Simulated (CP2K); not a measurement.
# B3LYP/6-31G(d) (spherical functions) run of [SiCl3]+ (SMILES Cl[Si+](Cl)Cl)

What is the energy change on altering one bond length of [SiCl3]+ at B3LYP/6-31G* (spherical functions)? 

The calculation is run with CP2K 2026.2.

4 further runs of the same task are left out: 1 that didn't finish, 3 set aside as unsound or not needed. Runs told in other sessions of the task aren't counted.

## (1) The structure to begin with

[SiCl3]+ has 4 atoms, charge +1, and is taken as a singlet. SMILES: `Cl[Si+](Cl)Cl`. Geometry: relaxed at PBE0-D4/def2-TZVP.

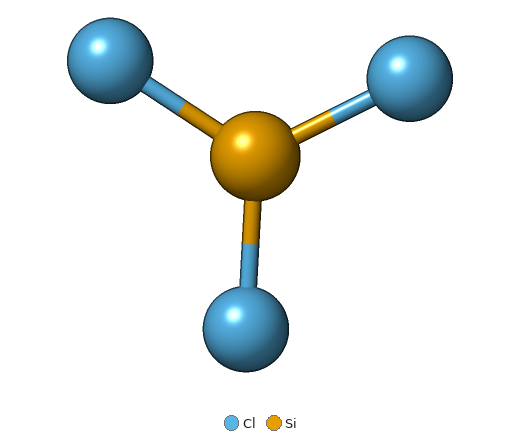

Viewed from a chosen angle; chlorine blue, silicon amber.

## (2) A single-point energy at B3LYP/6-31G(d) (spherical functions)

run.inp

```
&GLOBAL
 PROJECT_NAME run
 RUN_TYPE ENERGY
 PRINT_LEVEL MEDIUM
&END

&FORCE_EVAL
 METHOD QUICKSTEP
 &DFT
  BASIS_SET_FILE_NAME ./6_31gs.basis
  POTENTIAL_FILE_NAME POTENTIAL
  CHARGE 1
  MULTIPLICITY 1
  &QS
   METHOD GAPW
   EPS_DEFAULT 1.0E-10
  &END
  ! real-space grids
  &MGRID
   CUTOFF 280
   REL_CUTOFF 50
   NGRIDS 4
  &END
  ! no periodic images
  &POISSON
   PERIODIC NONE
   POISSON_SOLVER MULTIPOLE
  &END
  ! SCF settings
  &SCF
   SCF_GUESS ATOMIC
   EPS_SCF 1.0E-07
   MAX_SCF 150
   ADDED_MOS 5
   &DIAGONALIZATION
    ALGORITHM STANDARD
   &END
   &MIXING
    METHOD DIRECT_P_MIXING
    ALPHA 0.4
   &END
  &END
  ! exchange and correlation
  &XC
   &XC_FUNCTIONAL
    &HYB_GGA_XC_B3LYP
    &END
   &END
   &HF
    FRACTION 0.2
    &SCREENING
     EPS_SCHWARZ 1.0E-10
     SCREEN_ON_INITIAL_P F
    &END
    &INTERACTION_POTENTIAL
     POTENTIAL_TYPE COULOMB
    &END
    &MEMORY
     MAX_MEMORY 1050
    &END
   &END
  &END
  &PRINT
   &MOMENTS
    PERIODIC F
    REFERENCE COM
    MAX_MOMENT 1
   &END
   &MO ON
    ENERGIES T
    OCCUPATION_NUMBERS T
    NDIGITS 6
    &EACH
     QS_SCF 0
    &END
    ADD_LAST NUMERIC
   &END
   &LOWDIN ON
   &END
   &HIRSHFELD OFF
   &END
  &END
 &END
 &SUBSYS
  ! vacuum box
  &CELL
   ABC [angstrom] 10.3 9 9.4
   PERIODIC NONE
  &END
  &COORD
   UNIT bohr
   Cl    -2.9404138    -1.1759766     1.8725296
   Si     0.0000000    -0.0001890    -0.0001890
   Cl     3.3485947    -1.2653606     0.8494319
   Cl    -0.4081808     2.4415262    -2.7217725
  &END
  &TOPOLOGY
   &CENTER_COORDINATES
   &END
  &END
  &KIND Cl
   BASIS_SET 6-31Gs
   POTENTIAL ALL
   LEBEDEV_GRID 194
   RADIAL_GRID 100
  &END
  &KIND Si
   BASIS_SET 6-31Gs
   POTENTIAL ALL
   LEBEDEV_GRID 194
   RADIAL_GRID 100
  &END
 &END
&END
```

The run is started by

```
$ OMP_NUM_THREADS=1 cp2k.psmp -i run.inp -o run.out
```

Standard output:

```text
CP2K| version string:                                       CP2K version 2026.2
[...]
 GLOBAL| Method name                                                        CP2K
[...]
 GLOBAL| Run type                                                         ENERGY
[...]
 DFT| Spin restricted Kohn-Sham (RKS) calculation                            RKS
 DFT| Multiplicity                                                             1
[...]
 DFT| Charge                                                                   1
[...]
 FUNCTIONAL| HYB_GGA_XC_B3LYP:
[...]
 QS| Method:                                                                GAPW
[...]
 QS| Density cutoff [a.u.]:                                                140.0
[...]
 QS| Relative density cutoff [a.u.]:                                        25.0
[...]
                             - Atoms:                                          4
[...]
                             - Spherical basis functions:                     72
[...]
 Number of electrons:                                                         64
[...]
     1 P_Mix/Diag. 0.40E+00    4.6     0.44054327     -1655.6249556062 -1.66E+03
[...]
    13 DIIS/Diag.  0.67E-07    1.2     0.00000002     -1669.8685693600 -1.14E-12
  *** SCF run converged in    13 steps ***
[...]
  Overlap energy of the core charge distribution:               0.00000018462888
  Self energy of the core charge distribution:               -722.18768643485532
  Core Hamiltonian energy:                                   -958.76067735330651
  Hartree energy:                                             116.69979557285569
  Exchange-correlation energy:                                -13.15323042928459
  Hartree-Fock Exchange energy:                               -20.57137176959316
[...]
                     Mulliken Population Analysis
 #  Atom  Element  Kind  Atomic population                           Net charge
       1     Cl       1         16.878646                              0.121354
       2     Si       2         13.365171                              0.634829
       3     Cl       1         16.877566                              0.122434
       4     Cl       1         16.878617                              0.121383
 # Total charge                             64.000000                  1.000000
[...]
  Dipole moment [Debye]
    X=  0.4112088E-02 Y=  0.6651034E-02 Z= -0.9574350E-02  Total=      0.0123618
 ENERGY| Total FORCE_EVAL ( QS ) energy [hartree]          -1669.868569360048014
[...]
```

Run time: 20 s. Hardware: 1 thread of Arm Neoverse V2, shared host; peak memory 0.54 GiB.

## (3) The distorted shape at the same level

mol.inp

```
&GLOBAL
  PROJECT_NAME mol
  RUN_TYPE ENERGY
  PRINT_LEVEL MEDIUM
&END GLOBAL

&FORCE_EVAL
  METHOD Quickstep
  &DFT
    BASIS_SET_FILE_NAME ./6_31gs.basis
    POTENTIAL_FILE_NAME POTENTIAL
    CHARGE 1
    &QS
      METHOD GAPW
      EPS_DEFAULT 1.0E-10
    &END QS
    &MGRID
      CUTOFF 280
      REL_CUTOFF 50
      NGRIDS 4
    &END MGRID
    &POISSON
      PERIODIC NONE
      POISSON_SOLVER MULTIPOLE
    &END POISSON
    &SCF
      SCF_GUESS ATOMIC
      EPS_SCF 1.0E-06
      MAX_SCF 30
      &OT
        MINIMIZER DIIS
        PRECONDITIONER FULL_ALL
      &END OT
      &OUTER_SCF
        EPS_SCF 1.0E-06
        MAX_SCF 8
      &END OUTER_SCF
    &END SCF
    &XC
      &XC_FUNCTIONAL
        &HYB_GGA_XC_B3LYP
        &END HYB_GGA_XC_B3LYP
      &END XC_FUNCTIONAL
      &HF
        FRACTION 0.2
        &SCREENING
          EPS_SCHWARZ 1.0E-10
        &END SCREENING
        &MEMORY
          MAX_MEMORY 1050
        &END MEMORY
      &END HF
    &END XC
    &PRINT
      &MOMENTS
        PERIODIC F
        REFERENCE COM
        MAX_MOMENT 1
      &END MOMENTS
      &MO_CUBES
        NLUMO 5
        NHOMO -1
        WRITE_CUBE F
      &END MO_CUBES
      &LOWDIN ON
      &END LOWDIN
      &HIRSHFELD OFF
      &END HIRSHFELD
    &END PRINT
  &END DFT
  &SUBSYS
    &CELL
      ABC 10.3 9.2 9.6
      PERIODIC NONE
    &END CELL
    &COORD
      UNIT bohr
      Cl    -2.8791905    -1.5422149     2.2807445
      Si     0.0612233    -0.3664273     0.4080259
      Cl     3.4098180    -1.6315990     1.2576468
      Cl    -0.4081808     2.4415262    -2.7217725
    &END COORD
    &TOPOLOGY
      &CENTER_COORDINATES
      &END CENTER_COORDINATES
    &END TOPOLOGY
    &KIND Cl
      BASIS_SET 6-31Gs
      POTENTIAL ALL
      LEBEDEV_GRID 194
      RADIAL_GRID 100
    &END KIND
    &KIND Si
      BASIS_SET 6-31Gs
      POTENTIAL ALL
      LEBEDEV_GRID 194
      RADIAL_GRID 100
    &END KIND
  &END SUBSYS
&END FORCE_EVAL
```

The run is started by

```
$ OMP_NUM_THREADS=1 cp2k.psmp -i mol.inp -o mol.out
```

Standard output:

```text
CP2K| version string:                                       CP2K version 2026.2
[...]
 GLOBAL| Method name                                                        CP2K
[...]
 GLOBAL| Run type                                                         ENERGY
[...]
 DFT| Spin restricted Kohn-Sham (RKS) calculation                            RKS
 DFT| Multiplicity                                                             1
[...]
 DFT| Charge                                                                   1
[...]
 FUNCTIONAL| HYB_GGA_XC_B3LYP:
[...]
 QS| Method:                                                                GAPW
[...]
 QS| Density cutoff [a.u.]:                                                140.0
[...]
 QS| Relative density cutoff [a.u.]:                                        25.0
[...]
                             - Atoms:                                          4
[...]
                             - Spherical basis functions:                     72
[...]
 Number of electrons:                                                         64
[...]
     1 OT DIIS     0.15E+00    4.5     0.40516928     -1624.8907934126 -1.62E+03
[...]
     8 OT DIIS     0.15E+00    1.2     0.00000057     -1669.8469332833 -2.18E-09
  *** SCF run converged in     8 steps ***
[...]
  Overlap energy of the core charge distribution:               0.00000012319855
  Self energy of the core charge distribution:               -722.18768643485532
  Core Hamiltonian energy:                                   -958.95443101248577
  Hartree energy:                                             116.88619748574159
  Exchange-correlation energy:                                -13.09151404227638
  Hartree-Fock Exchange energy:                               -20.55082210843645
[...]
                     Mulliken Population Analysis
 #  Atom  Element  Kind  Atomic population                           Net charge
       1     Cl       1         16.857530                              0.142470
       2     Si       2         13.273149                              0.726851
       3     Cl       1         16.856539                              0.143461
       4     Cl       1         17.012782                             -0.012782
 # Total charge                             64.000000                  1.000000
[...]
  Dipole moment [Debye]
    X=  0.1504374E+00 Y= -0.8691265E+00 Z=  0.9636583E+00  Total=      1.3063880
[...]
 HOMO - LUMO gap [eV] :    5.439136
 ENERGY| Total FORCE_EVAL ( QS ) energy [hartree]          -1669.846933283323779
[...]
```

Wall time 52 s (1 thread of Arm Neoverse V2, shared host); peak memory 0.55 GiB.

## (4) Outcome

At B3LYP/6-31G* (spherical functions):

| quantity | value |
| --- | --- |
| first shape: total energy | -1669.86857 Eh |
| first shape: HOMO energy | -15.21 eV |
| first shape: LUMO energy | -8.67 eV |
| first shape: HOMO–LUMO gap | 6.54 eV |
| distorted shape: total energy | -1669.84693 Eh |
| distorted shape: HOMO energy | -14.74 eV |
| distorted shape: LUMO energy | -9.31 eV |
| distorted shape: HOMO–LUMO gap | 5.44 eV |
| energy change with the Si2–Cl4 bond stretched from 1.947 to 2.239 Å | 0.589 eV |

What this shows: With the Si2–Cl4 bond stretched from 1.947 to 2.239 Å the energy rises by 0.59 eV (56.8 kJ/mol). The first shape isn't relaxed at this level, so the change isn't measured from a minimum.
